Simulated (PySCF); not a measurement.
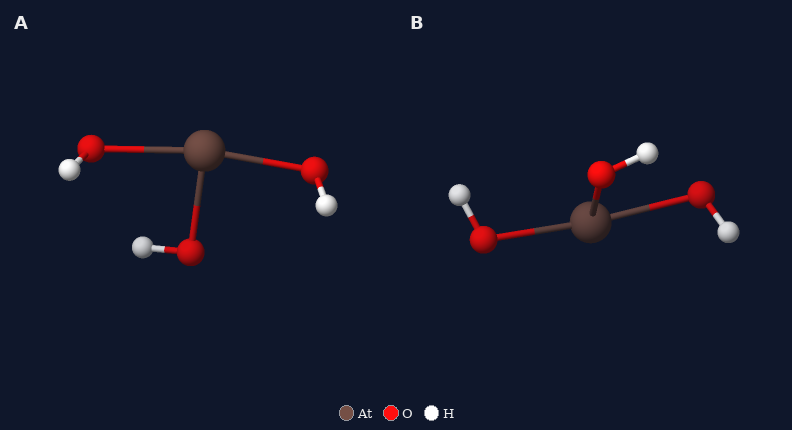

2 stationary structures of one formula. Geometries: PBE0/def2-SVP with core potentials. Electronic energies: PBE0/def2-SVP with core potentials (PySCF 2.14.0), without zero-point energy.

> Rank them by energy, lowest first.

B is lowest (C1, a minimum); A lies 0.007 eV above it (C1, a minimum).

Of two timed runs behind this (inputs of 7 atoms), the shorter needed 80 s of wall time and the longer 85 s, on 4 threads (processor not recorded).
